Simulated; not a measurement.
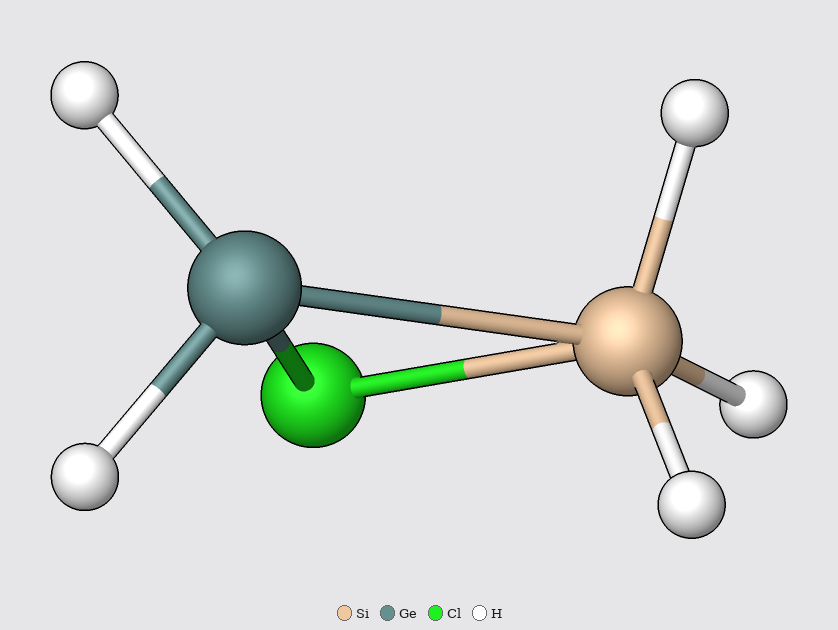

Sticks follow a distance rule. Harmonic vibrations computed with RKS PBE0-D4/def2-TZVP at a stationary point of the same level.

How many imaginary frequencies does it have?

Answer. A first-order saddle point: one imaginary frequency, 223i cm⁻¹.

List the wavenumbers.

Answer. 18 modes: 223i, 112, 216, 261, 332, 530, 581, 617, 695, 839, 891, 987, 1031, 2029, 2056, 2166, 2210, 2239 cm⁻¹.

Run time: the PBE0-D4/def2-TZVP vibrational analysis behind this (8 atoms in its input) took 54 s on 4 threads of Arm Neoverse V2. The host was shared with other jobs. The program was a development build.
